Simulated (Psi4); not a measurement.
# Energy and gradient calculation, with input and output: C$_{2}$H$_{4}$AlCl

The run: energy and gradient calculation of C$_{2}$H$_{4}$AlCl. Method and program: TPSSh/6-311+G**, RKS (Psi4 1.11).

The geometry comes from this level: PBE0-D4/def2-TZVP.

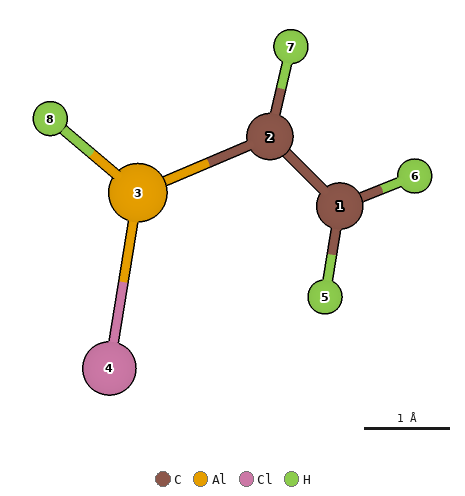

Fig. 1: The structure as given in the input (ball-and-stick view, seen at a tilt; atoms are numbered from 1 in the order of the input). Sticks mark near contacts.

Key numbers

```tsv
quantity	value
outcome	converged
total energy	−781.361510 hartree
basis functions	128
largest force	0.492 eV/Å
HOMO	−7.67 eV
LUMO	−2.13 eV
dipole moment	2.00 D
hardware	1 thread of Intel Xeon @ 2.50GHz (Skylake/Cascade Lake), 12 GiB of memory available, shared host
wall time	57 s
peak memory	0.89 GiB
```

Input (input.inp)
```
memory 1600 mb

molecule system {
  C     -0.360500     1.303800    -0.310600
  C      0.455600     0.478900     0.350300
  Al     0.279600    -1.437300     0.212700
  Cl    -1.264200    -2.156100    -1.022900
  H     -1.156200     0.930300    -0.951000
  H     -0.276800     2.387000    -0.246600
  H      1.226800     0.936000     0.970800
  H      1.187800    -2.499800     0.941600
  symmetry c1
}

set {
  basis 6-311+G**
  scf_type df
  scf_initial_accelerator ediis
}

result, w = gradient('tpssh', return_wfn=True)
```

Launched with:
```bash
psi4 input.inp input.out -n 1
```

Log
```
Psi4 1.11 release

gradient() will perform analytic gradient computation.

   => Loading Basis Set <=

    Name: 6-311+G**
    Role: ORBITAL
    Keyword: BASIS

         ---------------------------------------------------------
                                   SCF
                              RKS Reference
                        1 Threads,   1525 MiB Core
         ---------------------------------------------------------

  ==> Geometry <==

    Molecular point group: c1
    Full point group: C1

    Geometry (in Angstrom), charge = 0, multiplicity = 1:

       Center              X                  Y                   Z               Mass
    ------------   -----------------  -----------------  -----------------  -----------------
         C            0.023279231323     2.315308964173     0.009841552058    12.000000000000
         C            0.839379231323     1.490408964173     0.670741552058    12.000000000000
         AL           0.663379231323    -0.425791035827     0.533141552058    26.981538530000
         CL          -0.880420768677    -1.144591035827    -0.702458447942    34.968852682000
         H           -0.772420768677     1.941808964173    -0.630558447942     1.007825032230
         H            0.106979231323     3.398508964173     0.073841552058     1.007825032230
         H            1.610579231323     1.947508964173     1.291241552058     1.007825032230
         H            1.571579231323    -1.488291035827     1.262041552058     1.007825032230

  Running in c1 symmetry.

  Rotational constants: A =      0.28788  B =      0.08789  C =      0.06733 [cm^-1]
  Rotational constants: A =   8630.52959  B =   2634.93917  C =   2018.64093 [MHz]
  Nuclear repulsion =  172.957670444223368

  Charge       = 0
  Multiplicity = 1
  Electrons    = 46
  Nalpha       = 23
  Nbeta        = 23

  ==> Algorithm <==

  SCF Algorithm Type is DF.
  DIIS enabled.
  MOM disabled.
  Fractional occupation disabled.
  Guess Type is SAD.
  Energy threshold   = 1.00e-08
  Density threshold  = 1.00e-08
  Integral threshold = 1.00e-12

  ==> Primary Basis <==

  Basis Set: 6-311+G**
    Blend: 6-311+G**
    Number of shells: 64
    Number of basis functions: 128
    Number of Cartesian functions: 132
    Spherical Harmonics?: true
    Max angular momentum: 2

  ==> DFT Potential <==

   => LibXC <=

    Version 7.1.2

   => Composite Functional: TPSSH <=

    TPSSh Hyb-GGA Exchange-Correlation Functional

    Deriv               =              1
    GGA                 =           TRUE
    Meta                =           TRUE

    Exchange Hybrid     =           TRUE
    MP2 Hybrid          =          FALSE

   => Exchange Functionals <=

    0.9000   Tao, Perdew, Staroverov & Scuseria

   => Exact (HF) Exchange <=

    0.1000               HF

   => Correlation Functionals <=

    1.0000   Tao, Perdew, Staroverov & Scuseria

   => LibXC Density Thresholds  <==

    XC_HYB_MGGA_XC_TPSSH:  1.00E-15

   => Molecular Quadrature <=

    Radial Scheme          =       TREUTLER
    Pruning Scheme         =           NONE
    Nuclear Scheme         =       TREUTLER

    Blocking Scheme        =         OCTREE
    BS radius alpha        =              1
    Pruning alpha          =              1
    Radial Points          =             75
    Spherical Points       =            302
    Total Points           =         174089
    Total Blocks           =           1349
    Max Points             =            256
    Max Functions          =            122
    Weights Tolerance      =       1.00E-15

   => Loading Basis Set <=

    Name: (6-311+G** AUX)
    Role: JKFIT
    Keyword: DF_BASIS_SCF

  ==> Integral Setup <==

  DFHelper Memory: AOs need 0.079 GiB; user supplied 0.079 GiB.
  SCF_SUBTYPE=INCORE selected. In-core MEM_DF algorithm will be used.
  Using in-core AOs.

  ==> MemDFJK: Density-Fitted J/K Matrices <==

    J tasked:                   Yes
    K tasked:                   Yes
    wK tasked:                   No
    Memory [MiB]:                80
    Algorithm:                 Core
    Schwarz Cutoff:           1E-12
    Mask sparsity (%):       4.5776
    Fitting Condition:        1E-10

   => Auxiliary Basis Set <=

  Basis Set: (6-311+G** AUX)
    Blend: HEAVY-AUG-CC-PVTZ-JKFIT
    Number of shells: 184
    Number of basis functions: 620
    Number of Cartesian functions: 762
    Spherical Harmonics?: true
    Max angular momentum: 4

  Cached 50.0% of DFT collocation blocks in 0.589 [GiB].

  Minimum eigenvalue in the overlap matrix is 7.8529124569E-05.
  Reciprocal condition number of the overlap matrix is 9.0152139597E-06.
    Using symmetric orthogonalization.

  ==> Pre-Iterations <==

  SCF Guess: Superposition of Atomic Densities via on-the-fly atomic UHF (no occupation information).

   -------------------------
    Irrep   Nso     Nmo
   -------------------------
     A        128     128
   -------------------------
    Total     128     128
   -------------------------

  ==> Iterations <==

                           Total Energy        Delta E     RMS |[F,P]|

   @DF-RKS iter SAD:  -780.64720839971687   -7.80647e+02   0.00000e+00
   @DF-RKS iter   1:  -780.96814542960806   -3.20937e-01   6.78733e-03 DIIS/EDIIS
   @DF-RKS iter   2:  -780.32423498720414    6.43910e-01   9.61754e-03 DIIS/EDIIS
   @DF-RKS iter   3:  -781.34392677375240   -1.01969e+00   1.29510e-03 DIIS/EDIIS
   @DF-RKS iter   4:  -781.35574409333503   -1.18173e-02   8.13694e-04 DIIS/EDIIS
   @DF-RKS iter   5:  -781.35986011719024   -4.11602e-03   4.34649e-04 DIIS/EDIIS
   @DF-RKS iter   6:  -781.36146585338702   -1.60574e-03   6.97333e-05 DIIS
   @DF-RKS iter   7:  -781.36150686298186   -4.10096e-05   1.99942e-05 DIIS
   @DF-RKS iter   8:  -781.36151032261125   -3.45963e-06   4.07930e-06 DIIS
   @DF-RKS iter   9:  -781.36151048340173   -1.60790e-07   6.09417e-07 DIIS
   @DF-RKS iter  10:  -781.36151048695763   -3.55590e-09   1.09018e-07 DIIS
   @DF-RKS iter  11:  -781.36151048707143   -1.13801e-10   1.90292e-08 DIIS
   @DF-RKS iter  12:  -781.36151048707427   -2.84217e-12   2.86366e-09 DIIS
  Energy and wave function converged.

  ==> Post-Iterations <==

   Electrons on quadrature grid:
      Ntotal   =   46.0000375874 ; deviation = 3.759e-05

    Orbital Energies [Eh]
    ---------------------

    Doubly Occupied:

       1A   -101.377556     2A    -55.919447     3A    -10.132620
       4A    -10.108579     5A     -9.367788     6A     -7.114067
       7A     -7.110598     8A     -7.109590     9A     -4.095758
      10A     -2.644495    11A     -2.638656    12A     -2.634581
      13A     -0.787460    14A     -0.750477    15A     -0.561637
      16A     -0.458646    17A     -0.414816    18A     -0.387626
      19A     -0.335371    20A     -0.319406    21A     -0.314309
      22A     -0.284045    23A     -0.281849

    Virtual:

      24A     -0.078204    25A     -0.015197    26A     -0.005051
      27A      0.007974    28A      0.023693    29A      0.025791
      30A      0.044296    31A      0.044832    32A      0.067673
      33A      0.080932    34A      0.081217    35A      0.084003
      36A      0.095002    37A      0.099205    38A      0.104465
      39A      0.119675    40A      0.131152    41A      0.136546
      42A      0.142211    43A      0.154940    44A      0.171524
      45A      0.191536    46A      0.205385    47A      0.206524
      48A      0.221261    49A      0.248202    50A      0.270575
      51A      0.328534    52A      0.362542    53A      0.394590
      54A      0.408992    55A      0.414179    56A      0.445994
      57A      0.451792    58A      0.492467    59A      0.503133
      60A      0.507676    61A      0.561017    62A      0.568513
      63A      0.584843    64A      0.626702    65A      0.645800
      66A      0.662224    67A      0.701073    68A      0.714529
      69A      0.747754    70A      0.765674    71A      0.774198
      72A      0.779891    73A      0.835205    74A      0.848354
      75A      0.862151    76A      0.888592    77A      0.912003
      78A      0.950860    79A      0.965282    80A      1.025530
      81A      1.041764    82A      1.090693    83A      1.294889
      84A      1.311905    85A      1.402857    86A      1.471626
      87A      1.474608    88A      1.532408    89A      1.550646
      90A      1.651950    91A      1.678052    92A      1.688934
      93A      1.781145    94A      1.863565    95A      1.983744
      96A      2.036404    97A      2.108640    98A      2.111950
      99A      2.173234   100A      2.261365   101A      2.289115
     102A      2.343089   103A      2.413869   104A      2.456721
     105A      2.577298   106A      2.658849   107A      2.718982
     108A      2.728170   109A      2.729401   110A      2.805676
     111A      2.893189   112A      2.982375   113A      3.227823
     114A      3.510868   115A      3.798681   116A      4.086868
     117A      4.398129   118A      7.941365   119A      8.122005
     120A      8.262179   121A      9.688817   122A     23.794489
     123A     24.344951   124A     25.883736   125A     25.969052
     126A     26.263294   127A    120.636507   128A    216.036714

    Final Occupation by Irrep:
              A
    DOCC [    23 ]
    NA   [    23 ]
    NB   [    23 ]

  @DF-RKS Final Energy:  -781.36151048707427

   => Energetics <=

    Nuclear Repulsion Energy =            172.9576704442233677
    One-Electron Energy =               -1421.8049316753276798
    Two-Electron Energy =                 521.0616145201216796
    DFT Exchange-Correlation Energy =     -53.5758637760915946
    Empirical Dispersion Energy =           0.0000000000000000
    VV10 Nonlocal Energy =                  0.0000000000000000
    Total Energy =                       -781.3615104870742698

Computation Completed

Properties will be evaluated at   0.000000,   0.000000,   0.000000 [a0]

Properties computed using the SCF density matrix

 Multipole Moments:

 ------------------------------------------------------------------------------------
     Multipole            Electronic (a.u.)      Nuclear  (a.u.)        Total (a.u.)
 ------------------------------------------------------------------------------------

 L = 1.  Multiply by 2.5417464519 to convert [e a0] to [Debye]
 Dipole X            :         -2.1594604            2.5500808            0.3906204
 Dipole Y            :         -6.2724676            6.8795713            0.6071037
 Dipole Z            :         -1.7088537            2.0203277            0.3114741
 Magnitude           :                                                    0.7862412

 ------------------------------------------------------------------------------------

	total time  =         47 seconds =       0.78 minutes

         ------------------------------------------------------------
                                   SCF GRAD
         ------------------------------------------------------------

  ==> Geometry <==

    Molecular point group: c1
    Full point group: C1

    Geometry (in Angstrom), charge = 0, multiplicity = 1:

       Center              X                  Y                   Z               Mass
    ------------   -----------------  -----------------  -----------------  -----------------
         C            0.023279231323     2.315308964173     0.009841552058    12.000000000000
         C            0.839379231323     1.490408964173     0.670741552058    12.000000000000
         AL           0.663379231323    -0.425791035827     0.533141552058    26.981538530000
         CL          -0.880420768677    -1.144591035827    -0.702458447942    34.968852682000
         H           -0.772420768677     1.941808964173    -0.630558447942     1.007825032230
         H            0.106979231323     3.398508964173     0.073841552058     1.007825032230
         H            1.610579231323     1.947508964173     1.291241552058     1.007825032230
         H            1.571579231323    -1.488291035827     1.262041552058     1.007825032230

  Nuclear repulsion =  172.957670444223368

  ==> Basis Set <==

  Basis Set: 6-311+G**
    Blend: 6-311+G**
    Number of shells: 64
    Number of basis functions: 128
    Number of Cartesian functions: 132
    Spherical Harmonics?: true
    Max angular momentum: 2

  ==> DFJKGrad: Density-Fitted SCF Gradients <==

    Gradient:                    1
    J tasked:                  Yes
    K tasked:                  Yes
    wK tasked:                  No
    Integrals threads:           1
    Memory [MiB]:             1144
    Schwarz Cutoff:          1E-12
    Fitting Condition:       1E-10

   => Auxiliary Basis Set <=

  Basis Set: (6-311+G** AUX)
    Blend: HEAVY-AUG-CC-PVTZ-JKFIT
    Number of shells: 184
    Number of basis functions: 620
    Number of Cartesian functions: 762
    Spherical Harmonics?: true
    Max angular momentum: 4

  ==> DFT Potential <==

   => LibXC <=

    Version 7.1.2

   => Composite Functional: TPSSH <=

    TPSSh Hyb-GGA Exchange-Correlation Functional

    Deriv               =              1
    GGA                 =           TRUE
    Meta                =           TRUE

    Exchange Hybrid     =           TRUE
    MP2 Hybrid          =          FALSE

   => Exchange Functionals <=

    0.9000   Tao, Perdew, Staroverov & Scuseria

   => Exact (HF) Exchange <=

    0.1000               HF

   => Correlation Functionals <=

    1.0000   Tao, Perdew, Staroverov & Scuseria

   => LibXC Density Thresholds  <==

    XC_HYB_MGGA_XC_TPSSH:  1.00E-15

   => Molecular Quadrature <=

    Radial Scheme          =       TREUTLER
    Pruning Scheme         =           NONE
    Nuclear Scheme         =       TREUTLER

    Blocking Scheme        =         OCTREE
    BS radius alpha        =              1
    Pruning alpha          =              1
    Radial Points          =             75
    Spherical Points       =            302
    Total Points           =         174089
    Total Blocks           =           1349
    Max Points             =            256
    Max Functions          =            122
    Weights Tolerance      =       1.00E-15

  -Total Gradient:
     Atom            X                  Y                   Z
    ------   -----------------  -----------------  -----------------
       1        0.005526126879    -0.006415903713     0.004456642314
       2       -0.005244815257     0.004179404810    -0.004234097072
       3       -0.003859532465     0.002254170249    -0.003105515825
       4        0.003416231143     0.001927977551     0.002737217979
       5        0.000636629198    -0.000469769502     0.000520190712
       6        0.000257233137    -0.000935772534     0.000207994021
       7       -0.000898838938    -0.000494167992    -0.000711548035
       8        0.000375007762     0.000067507434     0.000292131071

	total time  =          8 seconds =       0.13 minutes

    Psi4 run time: 0:00:54.41
```

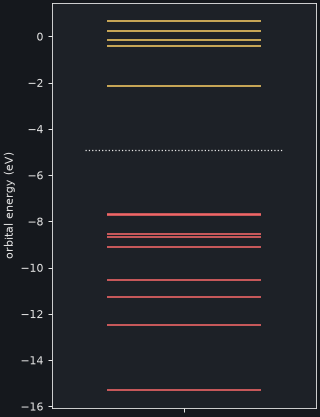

Fig. 2: Orbital energies near the frontier; the dotted line parts filled from empty levels, and levels within 0.02 eV of each other stand side by side. Highest filled −7.67 eV, lowest empty −2.13 eV, 5.54 eV apart.
